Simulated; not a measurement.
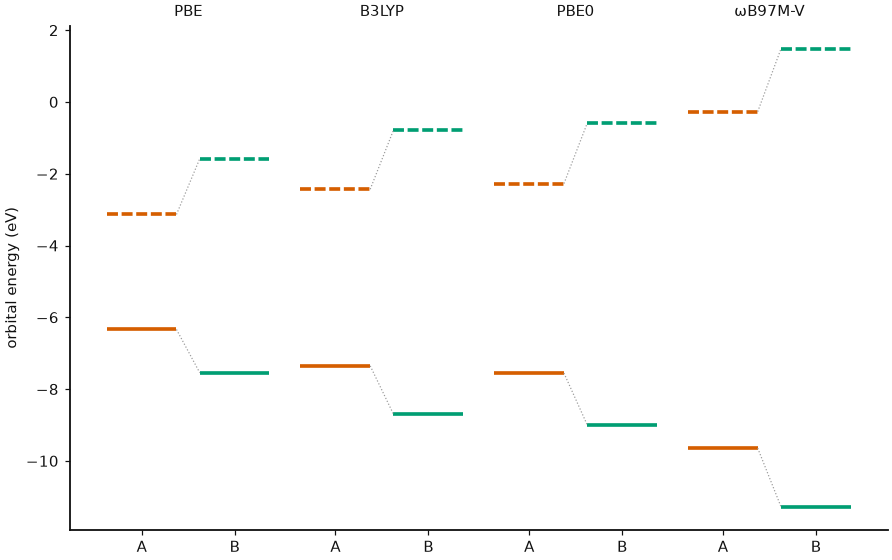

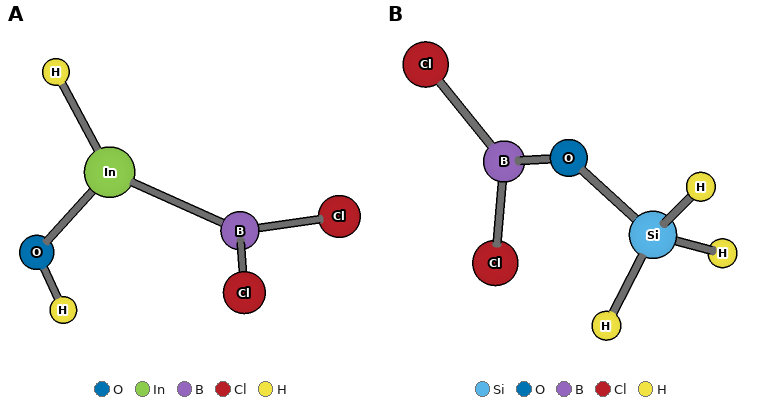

One change: A, InBH₂OCl₂ (SMILES [OH][InH][B](Cl)Cl), becomes B, BSiH₃OCl₂ (SMILES [SiH3]OB(Cl)Cl). InH₂O (bound through In) on B is replaced by SiH₃O (bound through O). HOMO (solid) and LUMO (dashed) computed in def2-TZVPP at PBE0-D4/def2-TZVP geometries, both minima by their frequencies, gas phase. Empty levels above zero depend strongly on the basis.

What does the change do to HOMO and LUMO?

Answer. PBE: the HOMO falls by 1.20 eV, the LUMO rises by 1.55 eV, and the separation goes from 3.21 to 5.96 eV. B3LYP: the HOMO falls by 1.35 eV, the LUMO rises by 1.64 eV, and the separation goes from 4.92 to 7.91 eV. PBE0: the HOMO falls by 1.44 eV, the LUMO rises by 1.68 eV, and the separation goes from 5.28 to 8.40 eV. ωB97M-V: the HOMO falls by 1.63 eV, the LUMO rises by 1.75 eV, and the separation goes from 9.37 to 12.75 eV.

Do the functionals agree on the effect?

Answer. They agree on the direction for both levels; the HOMO shift lies between −1.63 and −1.20 eV and the LUMO shift between 1.55 and 1.75 eV, while the separations themselves differ by up to 6.8 eV between functionals.

Note: core potentials past krypton; spin-orbit coupling is left out, and with In it can shift these values; one conformer of each flexible molecule.
